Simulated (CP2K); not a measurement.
**CuCClO (Cu(CO)Cl) at IPEA1-xTB**

Aim: the energy difference between two shapes of CuCClO (Cu(CO)Cl) at IPEA1-xTB, from 2 runs. 

The results are computed with CP2K 2026.2.

4 further runs of the same task are left out: 2 that didn't finish, 2 set aside as unsound or not needed.

## (1) Starting point

CuCClO: 4 atoms, total charge 0, spin state singlet. SMILES: `[O+]#[C-]->[Cu][Cl]`. Geometry: a GFN2-xTB relaxation, a rough one for these elements and not checked as a minimum.

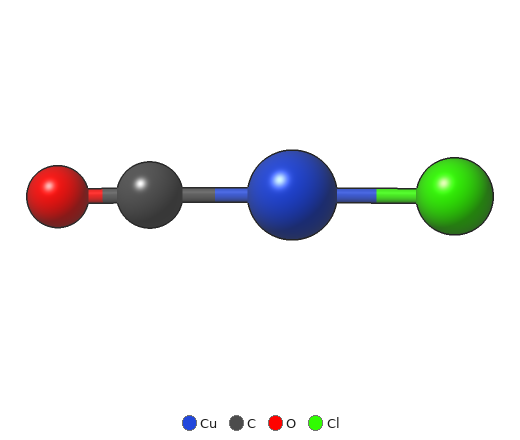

Viewed from a chosen angle; copper blue, carbon dark grey, oxygen red, chlorine green.

## (2) The energy at IPEA1-xTB

qs.inp reads:

```
&FORCE_EVAL
 METHOD QUICKSTEP
 &DFT
  &QS
   METHOD XTB
   EPS_DEFAULT 1.0E-10
   &XTB
    GFN_TYPE TBLITE
    &TBLITE
     METHOD IPEA1
    &END TBLITE
    CHECK_ATOMIC_CHARGES F
   &END XTB
  &END QS
  &POISSON
   PERIODIC NONE
   POISSON_SOLVER ANALYTIC
  &END POISSON
  &SCF
   SCF_GUESS ATOMIC
   EPS_SCF 1.0E-06
   MAX_SCF 150
   ADDED_MOS 2
   &DIAGONALIZATION
    ALGORITHM STANDARD
   &END DIAGONALIZATION
   &MIXING
    METHOD DIRECT_P_MIXING
    ALPHA 0.4
   &END MIXING
   &SMEAR ON
    METHOD FERMI_DIRAC
    ELECTRONIC_TEMPERATURE [K] 300
   &END SMEAR
  &END SCF
  &PRINT
   &MOMENTS
    PERIODIC F
    REFERENCE COM
    MAX_MOMENT 1
   &END MOMENTS
   &MO ON
    ENERGIES T
    OCCUPATION_NUMBERS T
    NDIGITS 6
    &EACH
     QS_SCF 0
    &END EACH
    ADD_LAST NUMERIC
   &END MO
   &HIRSHFELD OFF
   &END HIRSHFELD
  &END PRINT
 &END DFT
 &SUBSYS
  &CELL
   ABC 16 16 20.9
   PERIODIC NONE
  &END CELL
  &COORD
   Cu    -0.008210     0.010130    -0.662260
   C     -0.000200     0.003460     1.095690
   O      0.021230    -0.014530     2.231060
   Cl    -0.012820     0.000940    -2.664490
  &END COORD
  &TOPOLOGY
   &CENTER_COORDINATES
   &END CENTER_COORDINATES
  &END TOPOLOGY
 &END SUBSYS
&END FORCE_EVAL
&GLOBAL
 PROJECT qs
 RUN_TYPE ENERGY
 PRINT_LEVEL MEDIUM
&END GLOBAL
```

The run is started by

```sh
$ OMP_NUM_THREADS=1 cp2k.psmp -i qs.inp -o qs.out
```

Standard output:

```text
CP2K| version string:                                       CP2K version 2026.2
[...]
 GLOBAL| Method name                                                        CP2K
[...]
 GLOBAL| Run type                                                         ENERGY
[...]
                             - Atoms:                                          4
[...]
                             - Spherical basis functions:                     28
[...]
 Number of electrons:                                                         28
[...]
  *** SCF run converged in    18 steps ***
[...]
  Fermi energy:                                                -0.30314117989050
[...]
 TB_DIPOLE| Moment [Debye]         -0.00643625       0.02517128       2.45658443
 TB_DIPOLE| Derivative [a.u.]       0.00000000       0.00000000       0.00000000
[...]
 ENERGY| Total FORCE_EVAL ( QS ) energy [hartree]            -16.068838134473200
[...]
```

Wall time 0.26 s (1 thread of Arm Neoverse V1, shared host).

## (3) The distorted shape

gas.inp reads:

```
&GLOBAL
 PROJECT gas
 RUN_TYPE ENERGY
 PRINT_LEVEL MEDIUM
&END GLOBAL

&FORCE_EVAL
 METHOD QS
 &DFT
  # Quickstep
  &QS
   METHOD XTB
   EPS_DEFAULT 1.0E-10
   &XTB
    GFN_TYPE TBLITE
    &TBLITE
     METHOD IPEA1
    &END TBLITE
    CHECK_ATOMIC_CHARGES F
   &END XTB
  &END QS
  &POISSON
   PERIODIC NONE
   POISSON_SOLVER ANALYTIC
  &END POISSON
  # self-consistent field
  &SCF
   SCF_GUESS ATOMIC
   EPS_SCF 1.0E-06
   MAX_SCF 150
   ADDED_MOS 2
   &DIAGONALIZATION
    ALGORITHM STANDARD
   &END DIAGONALIZATION
   &MIXING
    METHOD DIRECT_P_MIXING
    ALPHA 0.4
   &END MIXING
   &SMEAR ON
    METHOD FERMI_DIRAC
    ELECTRONIC_TEMPERATURE [K] 300
   &END SMEAR
  &END SCF
  &PRINT
   &MOMENTS
    PERIODIC F
    REFERENCE COM
    MAX_MOMENT 1
   &END MOMENTS
   &MO ON
    ENERGIES T
    OCCUPATION_NUMBERS T
    NDIGITS 6
    &EACH
     QS_SCF 0
    &END EACH
    ADD_LAST NUMERIC
   &END MO
   &HIRSHFELD OFF
   &END HIRSHFELD
  &END PRINT
 &END DFT
 # atoms, cell and kinds
 &SUBSYS
  &CELL
   ABC 16.1 16.1 20.9
   PERIODIC NONE
  &END CELL
  &COORD
   Cu     0.025702    -0.056887    -0.521684
   C     -0.045691     0.050951     1.069507
   O      0.068098     0.019636     2.141854
   Cl    -0.024520     0.025553    -2.718281
  &END COORD
  &TOPOLOGY
   &CENTER_COORDINATES
   &END CENTER_COORDINATES
  &END TOPOLOGY
 &END SUBSYS
&END FORCE_EVAL
```

The run is started by

```sh
$ OMP_NUM_THREADS=1 cp2k.psmp -i gas.inp > gas.out 2>&1
```

Standard output:

```text
CP2K| version string:                                       CP2K version 2026.2
[...]
 GLOBAL| Method name                                                        CP2K
[...]
 GLOBAL| Run type                                                         ENERGY
[...]
                             - Atoms:                                          4
[...]
                             - Spherical basis functions:                     28
[...]
 Number of electrons:                                                         28
[...]
  *** SCF run converged in    15 steps ***
[...]
  Fermi energy:                                                -0.29301608859567
[...]
 TB_DIPOLE| Moment [Debye]          0.01296767      -0.12340413       3.56213199
 TB_DIPOLE| Derivative [a.u.]       0.00000000       0.00000000       0.00000000
[...]
 ENERGY| Total FORCE_EVAL ( QS ) energy [hartree]            -16.036880971675487
[...]
```

It took 0.26 s on 1 thread of Arm Neoverse V1, shared host.

## (4) Outcome

Level: IPEA1-xTB.

```
                                                  quantity         value
                                 first shape: total energy  -16.06884 Eh
    first shape: dipole moment (from atomic charges alone)        2.46 D
                                  first shape: HOMO energy     -11.12 eV
                                  first shape: LUMO energy      -7.34 eV
                                first shape: HOMO–LUMO gap       3.78 eV
                             distorted shape: total energy  -16.03688 Eh
distorted shape: dipole moment (from atomic charges alone)        3.56 D
                              distorted shape: HOMO energy     -11.48 eV
                              distorted shape: LUMO energy      -7.08 eV
                            distorted shape: HOMO–LUMO gap       4.40 eV
                    energy change with the atoms displaced      0.870 eV
```

With the atoms displaced the energy rises by 0.87 eV (83.9 kJ/mol). The first shape isn't relaxed at this level, so the change isn't measured from a minimum. The dipole (first shape) comes from point charges on the atoms alone, without atomic dipoles, so it is partial. The dipole (distorted shape) comes from point charges on the atoms alone, without atomic dipoles, so it is partial.
